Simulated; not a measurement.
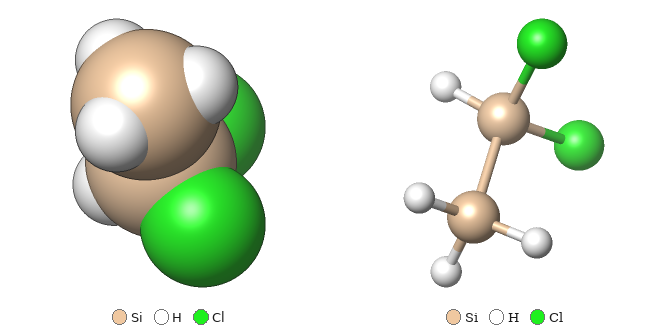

(Drawn from a calculation with the program.)

Both panels show the same species.

### Count the atoms of each element.

Cl2H4Si2, 8 atoms: 2 chlorine, 4 hydrogen and 2 silicon.

### How many sets of symmetry-equivalent atoms are there?

6: 1 Si, 1 Si, 1 H, 2 Cl, 2 H, 1 H.

### Count the bonded pairs by element.

4 Si–H, 2 Cl–Si, 1 Si–Si. Sticks follow a distance rule.

### What is the point group of this geometry?

Cs.

The PBE0-D4/def2-TZVP run behind this (8 atoms in its input) took 42 s on 4 threads of Arm Neoverse V1. The host was shared, so the time is rough. The program was a development build.
